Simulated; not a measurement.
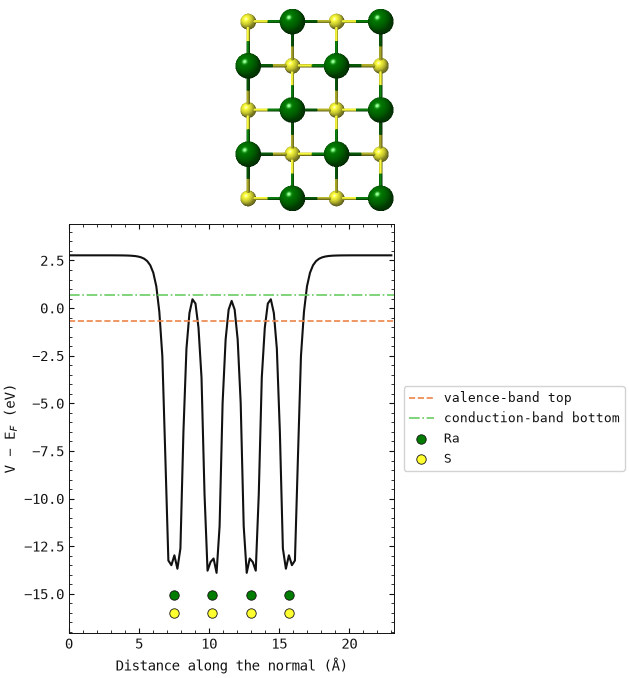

Plane-averaged electrostatic potential energy of an electron across the slab; circles at the bottom mark the heights of the atoms. The structure is drawn too.

Calculation on a (110) slab cut from RaS (Pm-3m), unrelaxed, ended by RaS planes, 8 atoms in the cell.

Level of theory: DFT PBEsol, scalar-relativistic, plane waves, PAW, no spin polarisation, 7×5×1 k mesh, 600 eV cutoff, Gaussian smearing of 0.05 eV.

What are the ionisation potential and the electron affinity of the slab?

From the vacuum level at the right face the ionisation potential is 3.44 eV and the electron affinity 2.10 eV; the left face gives the same. The slab's gap, their difference before rounding, is 1.34 eV. The two vacuum levels agree, so the slab has no net dipole along its normal.

How thick are slab and vacuum?

The outermost atoms are 8.2 Å apart, which leaves 15.0 Å of vacuum in a cell 23.2 Å high.

Spin-orbit coupling is left out, which matters for Ra.

Cost: the PBEsol single point behind this (8 atoms in its input) took 73 s on 2 threads of Arm Neoverse V1, with a peak memory of 1.9 GiB. Launch command: `dft run input.yaml --threads 2 --pin off --max-ram 4096MiB --backend cpu --events-out ev --progress --plain --runs-dir out`. The host was shared, and the program was a development build.
